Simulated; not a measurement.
# FMg: levels of theory

The task, for FMg: compare levels of theory.

Computed with an electronic-structure code (DFT unrestricted PBE0, scalar-relativistic (X2C), Gaussian basis aug-cc-pwCVTZ, aug-cc-pCVTZ-on-Mg, and further levels as typed in the inputs, unless a step's input says otherwise).

## (1) The system as given

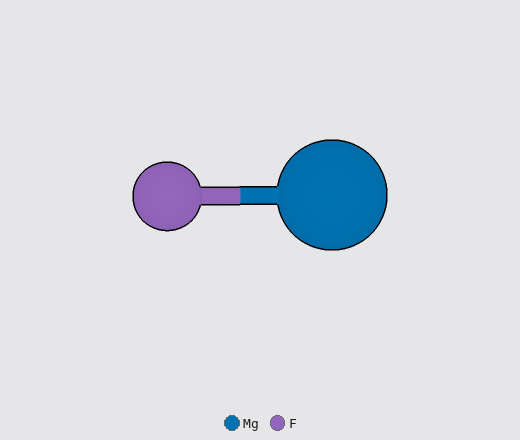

Start, viewed face on; magnesium blue, fluorine purple.

As a file:

```xyz
2

Mg    0.0000    0.0000    0.0000
F     0.0000    0.0000    1.7500
```

## (2) Relaxing the atoms: FMg

Contents of input.yaml:

```yaml
relax:
  f_tol: 0.001
  max_steps: 200
crystal:
  periodic: [false, false, false]
  atoms:
    - { symbol: Mg, position_ang: [0.0, 0.0, 0.0] }
    - { symbol: F, position_ang: [0.0, 0.0, 1.75] }
magnetization:
  spin_polarized: true
  initial_magnetization: 1
basis:
  gaussian: { orbitals: aug-cc-pwCVTZ_aug-cc-pCVTZ-on-Mg.json }
hamiltonian:
  xc: pbe0
  pseudopotentials: { relativity: scalar }
```

Started as:

```
$ dft run input.yaml --threads 8 --pin off --max-ram 20480MiB --backend cpu --events-out ev --progress --plain --runs-dir out
```

The program printed, shortened:

```text
Warning: RAYON_NUM_THREADS=8 ignored (pool sized by the plan → 8); use --threads N
[...]
Functional definition: PBE0
[...]
706 factors; their error is unknown
[...]
mean field -8168.15496002 eV, -300.1741582063 hartree, gradient 1.2e-5 eV, S^2 0.750326; 0 other end points of the search recorded, 0 dependent functions left out
[...]
reference -8168.15499260 eV, -300.1741594036 hartree; 11, 10 occupied and 123, 124 virtual orbitals, 706 factors
relax step   1: F+E_penalty+E_count = -8168.15496002 eV  Δ(F+E_penalty+E_count) = +0.000e0 eV  max|allowed force component| = 1.887e-1 eV/Å  Δτ_max = 0.0000 Å  (29 SCF iters, accepted)
[...]
relax step   3: F+E_penalty+E_count = -8168.15585903 eV  Δ(F+E_penalty+E_count) = -3.467e-4 eV  max|allowed force component| = 2.076e-3 eV/Å  Δτ_max = 0.0029 Å  (32 SCF iters, accepted)
[...]
relax step   4: F+E_penalty+E_count = -8168.15585914 eV  Δ(F+E_penalty+E_count) = -1.112e-7 eV  max|allowed force component| = 9.926e-5 eV/Å  Δτ_max = 0.0001 Å  (20 SCF iters, accepted)
706 factors; their error is unknown
mean field -8168.15585914 eV, -300.1741912484 hartree, gradient 1.8e-5 eV, S^2 0.750331; 1 other end points of the search recorded, 0 dependent functions left out
[...]
reference -8168.15589170 eV, -300.1741924451 hartree; 11, 10 occupied and 123, 124 virtual orbitals, 706 factors
Total energy: -8168.15589170 eV, -300.1741924451 hartree
Relativity: scalar
Atom 0 at    -0.000000    -0.000000    -0.004807 Å, force    -0.000000     0.000000     0.000099 eV/Å
Atom 1 at     0.000000     0.000000     1.754807 Å, force     0.000000    -0.000000    -0.000099 eV/Å
Dipole moment:     0.000000    -0.000000    -0.667485 e Å
```

Wall time 2.9 s (8 threads of Arm Neoverse V2, shared host); peak memory 0.24 GiB.

Step by step:

| step | energy from step 1 (eV) | largest force component (eV/Å) |
| --- | --- | --- |
| 1 | 0.0000 | 0.1887 |
| 2 | -0.0006 | 0.1165 |
| 3 | -0.0009 | 0.0021 |
| 4 | -0.0009 | 0.0001 |

Step 1 is the start.

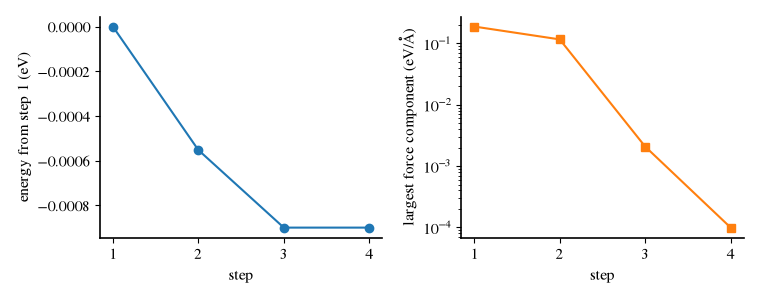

Energy and largest force along the relaxation.

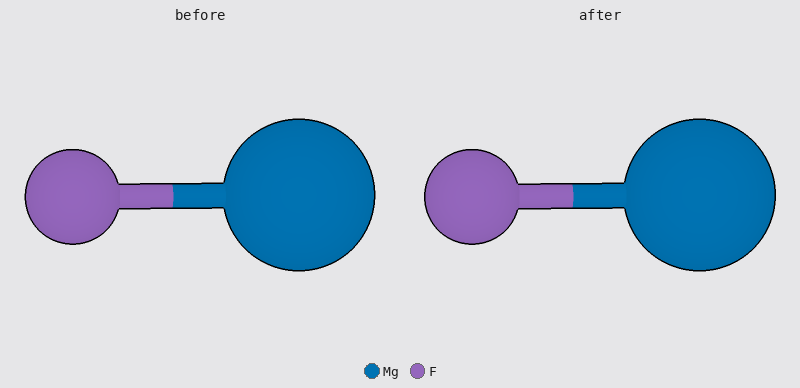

Before and after, at one scale. The change is too small to see at this scale.

Before: Bond lengths: Mg1–F2 1.750 Å.

After: Bond lengths: Mg1–F2 1.760 Å.

## (3) Relaxing the atoms: MP2 on unrestricted Hartree-Fock (X2C), Gaussian basis aug-cc-pwCVTZ, aug-cc-pCVTZ-on-Mg

input.yaml, as its differences from that of step 2:

```diff
@@ -14,3 +14,6 @@
 hamiltonian:
-  xc: pbe0
+  xc: hf
   pseudopotentials: { relativity: scalar }
+correlation:
+  method: mp2
+  frozen_orbitals: { Mg: 1, F: 1 }
```

Started as:

```
$ dft run input.yaml --threads 8 --pin off --max-ram 20480MiB --backend cpu --events-out ev --progress --plain --runs-dir out
```

The program printed, shortened:

```text
Warning: RAYON_NUM_THREADS=8 ignored (pool sized by the plan → 8); use --threads N
[...]
Functional definition: HF
[...]
896 factors; integrals over basis functions are off by at most 3.5e-4 eV
[...]
mean field -8150.19072675 eV, -299.5139848104 hartree, gradient 1.4e-6 eV, S^2 0.750368; 0 other end points of the search recorded, 0 dependent functions left out
2 core orbitals not correlated: weight in the atoms' cores, before any rotation towards them, 1.000 or more for the frozen orbitals, at most 0.000 for the correlated occupied ones
reference -8150.19072675 eV, -299.5139848104 hartree; 9, 8 occupied and 123, 124 virtual orbitals, 896 factors
second order -15.22170235 eV of doubles, -0.00000000 eV of singles
[...]
relax step   1: F+E_penalty+E_count = -8165.41242910 eV  Δ(F+E_penalty+E_count) = +0.000e0 eV  max|allowed force component| = 3.132e-1 eV/Å  Δτ_max = 0.0000 Å  (35 SCF iters, accepted)
[...]
896 factors; integrals over basis functions are off by at most 3.6e-4 eV
mean field -8150.18528279 eV, -299.5137847486 hartree, gradient 2.5e-6 eV, S^2 0.750373; 1 other end points of the search recorded, 0 dependent functions left out
2 core orbitals not correlated: weight in the atoms' cores, before any rotation towards them, 1.000 or more for the frozen orbitals, at most 0.000 for the correlated occupied ones
reference -8150.18528279 eV, -299.5137847486 hartree; 9, 8 occupied and 123, 124 virtual orbitals, 896 factors
second order -15.22959832 eV of doubles, -0.00000000 eV of singles
[...]
Total energy: -8165.41488111 eV, -300.0734621639 hartree
Relativity: scalar
Atom 0 at     0.000000    -0.000000    -0.007942 Å, force     0.000000    -0.000000     0.000193 eV/Å
Atom 1 at    -0.000000     0.000000     1.757942 Å, force    -0.000000     0.000000    -0.000193 eV/Å
Dipole moment:    -0.000000    -0.000000    -0.665599 e Å
Checks for a lower state left out: cluster_reference
```

Wall time 5.3 s (8 threads of Arm Neoverse V2, shared host); peak memory 0.43 GiB.

Relaxation path:

| step | energy from step 1 (eV) | largest force component (eV/Å) |
| --- | --- | --- |
| 1 | 0.0000 | 0.3132 |
| 2 | -0.0015 | 0.1916 |
| 3 | -0.0025 | 0.0055 |
| 4 | -0.0025 | 0.0002 |

Step 1 is the start.

Before: Bond lengths: Mg1–F2 1.750 Å.

After: Bond lengths: Mg1–F2 1.766 Å.

## (4) Relaxing the atoms: CCSD(T) on unrestricted Hartree-Fock (X2C), Gaussian basis aug-cc-pwCVTZ, aug-cc-pCVTZ-on-Mg

input.yaml, as its differences from that of step 3:

```diff
@@ -17,3 +17,3 @@
 correlation:
-  method: mp2
+  method: ccsd_t
   frozen_orbitals: { Mg: 1, F: 1 }
```

Started as:

```
$ dft run input.yaml --threads 8 --pin off --max-ram 20480MiB --backend cpu --events-out ev --progress --plain --runs-dir out
```

The program printed, shortened:

```text
Warning: RAYON_NUM_THREADS=8 ignored (pool sized by the plan → 8); use --threads N
[...]
[... 1 set-up line as earlier in the session ...]
[...]
896 factors; integrals over basis functions are off by at most 3.5e-4 eV
[...]
mean field -8150.19072675 eV, -299.5139848104 hartree, gradient 1.4e-6 eV, S^2 0.750368; 1 other end points of the search recorded, 0 dependent functions left out
determinant -8150.19072675 eV, -299.5139848104 hartree, with singles and doubles -8165.43773658 eV, -300.0743020868 hartree
determinant -8146.77246381 eV, -299.3883659642 hartree, with singles and doubles -8161.99038620 eV, -299.9476142971 hartree
2 core orbitals not correlated: weight in the atoms' cores, before any rotation towards them, 1.000 or more for the frozen orbitals, at most 0.000 for the correlated occupied ones
reference -8150.19072675 eV, -299.5139848104 hartree; 9, 8 occupied and 123, 124 virtual orbitals, 896 factors
[...]
determinant -8150.18738398 eV, -299.5138619659 hartree, with singles and doubles -8165.43792903 eV, -300.0743091592 hartree
determinant -8146.76436180 eV, -299.3880682211 hartree, with singles and doubles -8161.98657345 eV, -299.9474741810 hartree
2 core orbitals not correlated: weight in the atoms' cores, before any rotation towards them, 1.000 or more for the frozen orbitals, at most 0.000 for the correlated occupied ones
reference -8150.18738398 eV, -299.5138619659 hartree; 9, 8 occupied and 123, 124 virtual orbitals, 896 factors
second order -15.22729190 eV of doubles, -0.00000000 eV of singles
[...]
cycle  12  -15.26938873 eV  change   -1.8e-6 eV  update   1.2e-6
[...]
perturbative correction -0.33161865 eV, -0.0121867605 hartree
[...]
Total energy: -8165.78839136 eV, -300.0871884122 hartree
Relativity: scalar
Atom 0 at     0.000000     0.000000    -0.005618 Å, force    -0.000000     0.000000     0.000135 eV/Å
Atom 1 at    -0.000000    -0.000000     1.755618 Å, force     0.000000     0.000000    -0.000135 eV/Å
Dipole moment:     0.000000     0.000000    -0.665132 e Å
```

Run time: 4.4 min. Hardware: 8 threads of Arm Neoverse V2, shared host; peak memory 3.5 GiB.

Step by step:

```
step  E - E(step 1) (eV)  largest force component (eV/Å)
   1              0.0000                          0.2230
   2             -0.0008                          0.1365
   3             -0.0012                          0.0028
   4             -0.0012                          0.0001
```

Step 1 is the start.

Before: Bond lengths: Mg1–F2 1.750 Å.

After: Bond lengths: Mg1–F2 1.761 Å.

## (5) Results

| step | level | energy (eV) | charge | 2S+1 typed | ⟨S²⟩ | dipole (D) | bond (Å) | time |
| --- | --- | --- | --- | --- | --- | --- | --- | --- |
| 2 | unrestricted PBE0 (X2C), Gaussian basis aug-cc-pwCVTZ, aug-cc-pCVTZ-on-Mg | -8168.156 | 0 | 2 | 0.75 | 3.21 | 1.760 | 2.9 s |
| 3 | MP2 on unrestricted Hartree-Fock (X2C), Gaussian basis aug-cc-pwCVTZ, aug-cc-pCVTZ-on-Mg | -8165.415 | 0 | 2 | 0.75 | 3.20 | 1.766 | 5.3 s |
| 4 | CCSD(T) on unrestricted Hartree-Fock (X2C), Gaussian basis aug-cc-pwCVTZ, aug-cc-pCVTZ-on-Mg | -8165.788 | 0 | 2 | 0.75 | 3.19 | 1.761 | 4.4 min |

Totals of different systems or levels have different zeros; only balanced differences at one level mean anything.

What this shows: The rows set the runs side by side; convergence of the settings was not tested in this session.
